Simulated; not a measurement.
# Li+ + KI (KLiI+): an exchange reaction of three atoms

How does the energy of Li+ + KI (the system Li + IK), charge +1 change over two coordinates at once? A grid of runs gives the map.

Method: RKS PBE0-D4/def2-SVPD; program: unnamed code.

## Step 1: The part Li+ alone, at the geometry typed

input.yaml reads:

```yaml
crystal:
  periodic: [false, false, false]
  atoms:
    - { symbol: Li, position_ang: [0.0, 0.0, 0.0] }
total_charge: 1
basis:
  gaussian: { orbitals: def2-SVPD }
hamiltonian:
  xc: pbe0
```

Command:

```
$ dft run input.yaml --threads 1 --pin off --max-ram 2560MiB --backend cpu --events-out ev --progress --plain --runs-dir out
```

Log:

```text
Warning: RAYON_NUM_THREADS=1 ignored (pool sized by the plan → 1); use --threads N
Engine: dft, x86_64-unknown-linux-gnu
Functional definition: PBE0
  parameter a = 0.25
  parameter kappa = 0.804
  parameter beta = 0.06672455060314922
  exchange = (1 - a)*pbe_x(kappa = kappa, mu = beta*pi^2/3) + a*exact_x
  correlation = pbe_c(beta = beta)
50 factors; integrals over basis functions are off by at most 2.4e-5 eV
mean field evaluation 1: about -197.5067 eV, gradient 1.5e-2 eV
mean field evaluation 2: about -197.5067 eV, gradient 1.5e-2 eV
mean field evaluation 4: about -197.5067 eV, gradient 2.7e-4 eV
mean field -197.50672058 eV, -7.2582381065 hartree, gradient 9.6e-7 eV, S^2 0.000000; 0 other end points of the search recorded, 0 dependent functions left out
reference -197.50673395 eV, -7.2582385978 hartree; 1, 1 occupied and 11, 11 virtual orbitals, 50 factors
Total energy: -197.50673395 eV, -7.2582385978 hartree
```

Run time: 0.06 s. Hardware: 1 thread of AMD EPYC 9R45 (Zen 5), shared host; peak memory 0.08 GiB.

## Step 2: Reference run: KI, relaxed

input.yaml reads:

```yaml
crystal:
  periodic: [false, false, false]
  atoms:
    - { symbol: K, position_ang: [0.0, 0.0, 0.0] }
    - { symbol: I, position_ang: [3.42, 0.0, 0.0] }
basis:
  gaussian: { orbitals: def2-SVPD }
hamiltonian:
  xc: pbe0
  dispersion: d4
output:
  forces: true
relax:
  f_tol: 0.003
  max_steps: 120
```

Command:

```
$ dft run input.yaml --threads 1 --pin off --max-ram 2560MiB --backend cpu --events-out ev --progress --plain --runs-dir out
```

Log, shortened:

```text
Warning: RAYON_NUM_THREADS=1 ignored (pool sized by the plan → 1); use --threads N
[...]
[... 1 set-up line as earlier in the session ...]
[...]
780 factors; integrals over basis functions are off by at most 2.2e-4 eV
[...]
mean field -24421.39321756 eV, -897.4696473305 hartree, gradient 4.3e-5 eV, S^2 0.000000; 0 other end points of the search recorded, 0 dependent functions left out
[...]
reference -24421.39325893 eV, -897.4696488508 hartree; 22, 22 occupied and 40, 40 virtual orbitals, 780 factors
relax step   1: F+E_penalty+E_count = -24421.41584120 eV  Δ(F+E_penalty+E_count) = +0.000e0 eV  max|allowed force component| = 7.064e-1 eV/Å  Δτ_max = 0.0000 Å  (24 SCF iters, accepted)
[...]
relax step   5: F+E_penalty+E_count = -24421.55617053 eV  Δ(F+E_penalty+E_count) = -6.101e-3 eV  max|allowed force component| = 5.419e-2 eV/Å  Δτ_max = 0.0234 Å  (29 SCF iters, accepted)
[...]
relax step   6: F+E_penalty+E_count = -24421.55659231 eV  Δ(F+E_penalty+E_count) = -4.218e-4 eV  max|allowed force component| = 1.562e-3 eV/Å  Δτ_max = 0.0075 Å  (23 SCF iters, accepted)
780 factors; integrals over basis functions are off by at most 2.3e-4 eV
[...]
mean field -24421.53401720 eV, -897.4748216217 hartree, gradient 6.1e-6 eV, S^2 0.000000; 1 other end points of the search recorded, 0 dependent functions left out
[...]
reference -24421.53405530 eV, -897.4748230220 hartree; 22, 22 occupied and 40, 40 virtual orbitals, 780 factors
Total energy: -24421.55663042 eV, -897.4756526422 hartree
Atom 0 at     0.166299    -0.000000     0.000000 Å, force     0.001562    -0.000000     0.000000 eV/Å
Atom 1 at     3.253701     0.000000    -0.000000 Å, force    -0.001562     0.000000    -0.000000 eV/Å
Dipole moment:    -2.344687    -0.000000     0.000000 e Å
```

Wall time 6.6 s (1 thread of AMD EPYC 9R45 (Zen 5), shared host); peak memory 0.15 GiB.

Relaxation path:

```csv
step,energy from step 1 (eV),largest force component (eV/Å)
1,0.0000,0.7064
2,-0.0665,0.5706
3,-0.0851,0.7589
4,-0.1342,0.2023
5,-0.1403,0.0542
6,-0.1408,0.0016
```

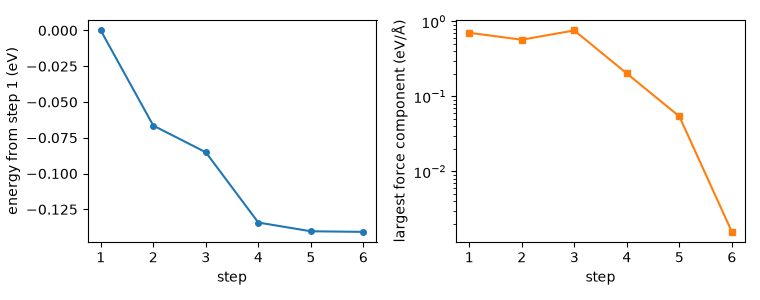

Energy and largest force along the relaxation.

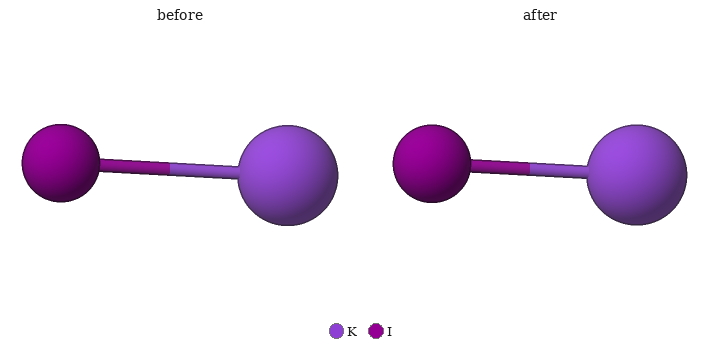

The geometry before (left) and after (right).

The bond:

```csv
bond,before (Å),after (Å),change (Å)
K1–I2,3.420,3.087,-0.333
```

## Step 3: Setting up the map

The axes are (1) distance Li1–K2: 17 values from 2.648 to 4.648 Å; (2) distance K2–I3: 17 values from 2.736 to 4.736 Å.

Nothing else is relaxed (the angle Li1–K2–I3 is fixed at 100 degrees). Energies count from Li with charge +1 far from the relaxed KI (each part in its own basis). Points are written as (first, second).

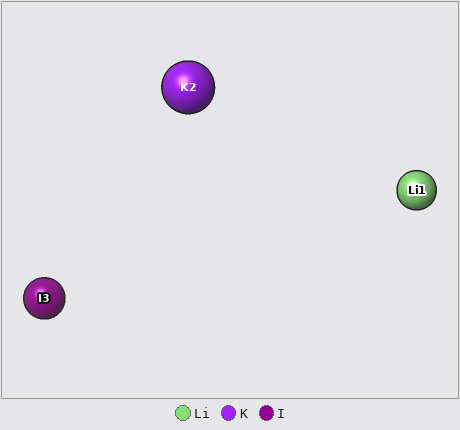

The geometry at (4.487 Å, 4.575 Å).

Below, 3 of the grid's runs; all are launched alike.

## Step 4: Grid point (4.648 Å, 3.066 Å)

input.yaml reads:

```yaml
crystal:
  periodic: [false, false, false]
  atoms:
    - { symbol: Li, position_ang: [-4.648, 0.0, 0.0] }
    - { symbol: K, position_ang: [0.0, 0.0, 0.0] }
    - { symbol: I, position_ang: [0.532405, 3.019421, 0.0] }
total_charge: 1
basis:
  gaussian: { orbitals: def2-SVPD }
hamiltonian:
  xc: pbe0
  dispersion: d4
output:
  forces: true
```

Command:

```
$ dft run input.yaml --threads 1 --pin off --max-ram 2560MiB --backend cpu --events-out ev --progress --plain --runs-dir out
```

Log, shortened:

```text
Warning: RAYON_NUM_THREADS=1 ignored (pool sized by the plan → 1); use --threads N
[...]
[... 1 set-up line as earlier in the session ...]
[...]
868 factors; integrals over basis functions are off by at most 1.9e-4 eV
[...]
mean field -24618.65246378 eV, -904.7187909219 hartree, gradient 1.5e-5 eV, S^2 0.000000; 7 other end points of the search recorded, 0 dependent functions left out
[...]
reference -24618.65251645 eV, -904.7187928574 hartree; 23, 23 occupied and 51, 51 virtual orbitals, 868 factors
Total energy: -24618.70688047 eV, -904.7207906986 hartree
Atom 0 at    -4.648000     0.000000     0.000000 Å, force    -0.120327     0.206344    -0.000000 eV/Å
Atom 1 at     0.000000     0.000000     0.000000 Å, force     0.443092    -0.177274     0.000000 eV/Å
Atom 2 at     0.532405     3.019421     0.000000 Å, force    -0.322765    -0.029070    -0.000000 eV/Å
Dipole moment:    -4.639024    -4.051906    -0.000000 e Å
```

Run time: 3.8 s. Hardware: 1 thread of AMD EPYC 9R45 (Zen 5), shared host; peak memory 0.18 GiB.

That is 34 kJ/mol from the zero.

## Step 5: Point (4.487 Å, 4.575 Å)

input.yaml reads:

```yaml
crystal:
  periodic: [false, false, false]
  atoms:
    - { symbol: Li, position_ang: [-4.487, 0.0, 0.0] }
    - { symbol: K, position_ang: [0.0, 0.0, 0.0] }
    - { symbol: I, position_ang: [0.79444, 4.505495, 0.0] }
total_charge: 1
basis:
  gaussian: { orbitals: def2-SVPD }
hamiltonian:
  xc: pbe0
  dispersion: d4
output:
  forces: true
```

Command:

```
$ dft run input.yaml --threads 1 --pin off --max-ram 2560MiB --backend cpu --events-out ev --progress --plain --runs-dir out
```

Log, shortened:

```text
Warning: RAYON_NUM_THREADS=1 ignored (pool sized by the plan → 1); use --threads N
[...]
[... 1 set-up line as earlier in the session ...]
[...]
868 factors; integrals over basis functions are off by at most 2.4e-4 eV
[...]
mean field -24617.43434978 eV, -904.6740260580 hartree, gradient 2.4e-7 eV, S^2 0.000000; 4 other end points of the search recorded, 0 dependent functions left out
[...]
reference -24617.43439721 eV, -904.6740278011 hartree; 23, 23 occupied and 51, 51 virtual orbitals, 868 factors
Total energy: -24617.63088048 eV, -904.6812484282 hartree
Atom 0 at    -4.487000     0.000000     0.000000 Å, force    -0.138635     0.135649    -0.000000 eV/Å
Atom 1 at     0.000000     0.000000     0.000000 Å, force     0.393903     0.545905    -0.000000 eV/Å
Atom 2 at     0.794440     4.505495     0.000000 Å, force    -0.255268    -0.681554     0.000000 eV/Å
Dipole moment:    -3.940416    -5.409964    -0.000000 e Å
```

It took 5.2 s on 1 thread of AMD EPYC 9R45 (Zen 5), shared host; peak memory 0.17 GiB.

That is 138 kJ/mol from the zero.

## Step 6: Point (2.782 Å, 2.870 Å)

input.yaml reads:

```yaml
crystal:
  periodic: [false, false, false]
  atoms:
    - { symbol: Li, position_ang: [-2.782, 0.0, 0.0] }
    - { symbol: K, position_ang: [0.0, 0.0, 0.0] }
    - { symbol: I, position_ang: [0.49837, 2.826398, 0.0] }
total_charge: 1
basis:
  gaussian: { orbitals: def2-SVPD }
hamiltonian:
  xc: pbe0
  dispersion: d4
output:
  forces: true
```

Command:

```
$ dft run input.yaml --threads 1 --pin off --max-ram 2560MiB --backend cpu --events-out ev --progress --plain --runs-dir out
```

Log, shortened:

```text
Warning: RAYON_NUM_THREADS=1 ignored (pool sized by the plan → 1); use --threads N
[...]
[... 1 set-up line as earlier in the session ...]
[...]
868 factors; integrals over basis functions are off by at most 2.7e-4 eV
[...]
mean field -24617.95938651 eV, -904.6933208020 hartree, gradient 6.3e-5 eV, S^2 0.000000; 0 other end points of the search recorded, 0 dependent functions left out
[...]
reference -24617.95943989 eV, -904.6933227636 hartree; 23, 23 occupied and 51, 51 virtual orbitals, 868 factors
Total energy: -24617.99318482 eV, -904.6945628671 hartree
Atom 0 at    -2.782000     0.000000     0.000000 Å, force    -0.826219     0.573627    -0.000000 eV/Å
Atom 1 at     0.000000     0.000000     0.000000 Å, force     1.262445    -1.301781    -0.000000 eV/Å
Atom 2 at     0.498370     2.826398     0.000000 Å, force    -0.436226     0.728153    -0.000000 eV/Å
Dipole moment:    -2.658486    -3.513389    -0.000000 e Å
```

Run time: 1.4 s. Hardware: 1 thread of AMD EPYC 9R45 (Zen 5), shared host; peak memory 0.17 GiB.

That is 103 kJ/mol from the zero.

## Step 7: Energy over the grid

289 points were computed. Energies in kJ/mol, from Li with charge +1 far from the relaxed KI (each part in its own basis); the table lists every other line.

```tsv
distance K2–I3 (Å) ↓, distance Li1–K2 (Å) →	2.648	2.782	2.978	3.207	3.460	3.734	4.024	4.329	4.648
4.736	272	254	232	213	197	184	168	152	147
4.417	248	230	209	190	175	163	149	131	125
4.112	219	202	182	164	149	138	127	115	105
3.822	188	173	154	136	122	111	101	93	87
3.548	157	143	125	109	96	85	76	68	63
3.295	131	117	101	86	74	64	55	48	44
3.066	114	102	87	73	62	53	45	39	34
2.870	115	103	89	77	67	59	51	45	42
2.736	130	119	106	94	85	77	70	65	61
```

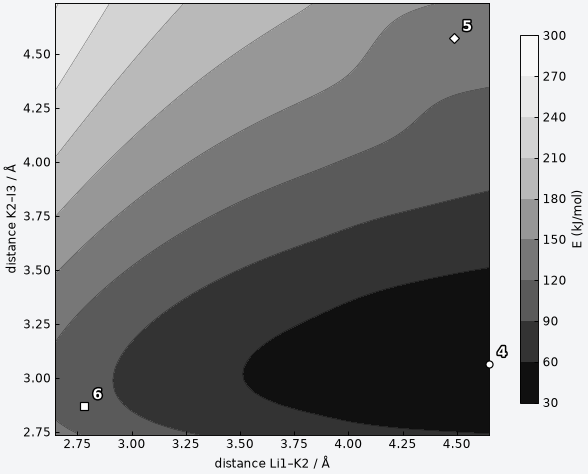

The map; numbers mark the steps of this session that print a point's run. In the figure: filled contours.

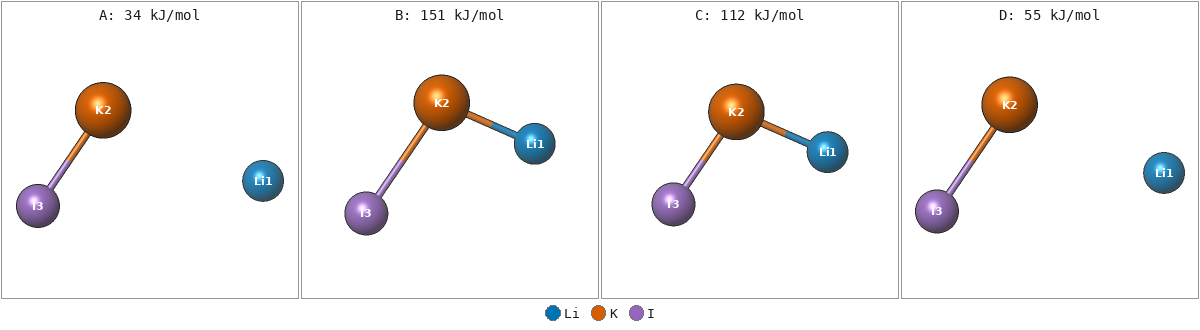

Structures on the grid, at one scale: A at (4.648 Å, 3.066 Å); B at (2.702 Å, 3.548 Å); C at (2.648 Å, 2.963 Å); D at (4.487 Å, 3.419 Å).

On the same grid, largest force on an atom (eV/Å):

```
distance K2–I3 (Å) ↓, distance Li1–K2 (Å) →  2.648  2.782  2.978  3.207  3.460  3.734  4.024  4.329  4.648
                                      4.736   1.86   1.62   1.34   1.09   0.90   0.80   1.17   0.67   0.69
                                      4.417   1.90   1.67   1.40   1.17   0.99   0.89   1.02   0.75   0.76
                                      4.112   1.93   1.72   1.46   1.24   1.08   0.97   0.96   0.81   0.59
                                      3.822   1.95   1.74   1.50   1.29   1.13   1.03   1.01   0.94   0.86
                                      3.548   1.91   1.71   1.48   1.27   1.11   1.01   0.99   0.95   0.92
                                      3.295   1.79   1.60   1.37   1.16   0.99   0.88   0.85   0.75   0.72
                                      3.066   1.66   1.48   1.26   1.06   0.89   0.77   0.73   0.56   0.48
                                      2.870   1.94   1.81   1.67   1.55   1.45   1.38   1.35   1.27   1.23
                                      2.736   2.75   2.68   2.60   2.54   2.49   2.45   2.43   2.39   2.37
```

## Step 8: Summary of results

```
                       quantity                                                                               value
                   lowest point                                                       (4.648 Å, 3.066 Å), 34 kJ/mol
         highest computed point                                     (2.648 Å, 4.736 Å), 238 kJ/mol above the lowest
largest force on an atom (eV/Å)  0.48 at (4.648 Å, 3.066 Å) to 2.75 at (2.648 Å, 2.736 Å); 0.48 at the lowest point
        time for the whole task                                                     16 min on 1 thread, shared host
```

The lowest computed point is at (4.648 Å, 3.066 Å), 34 kJ/mol from Li with charge +1 far from the relaxed KI (each part in its own basis). It lies at the edge of the scanned range, so the true minimum may lie outside. The highest computed point, (2.648 Å, 4.736 Å), lies 238 kJ/mol above the lowest. The reference is spin-restricted, so regions with a bond pulled apart lie too high.
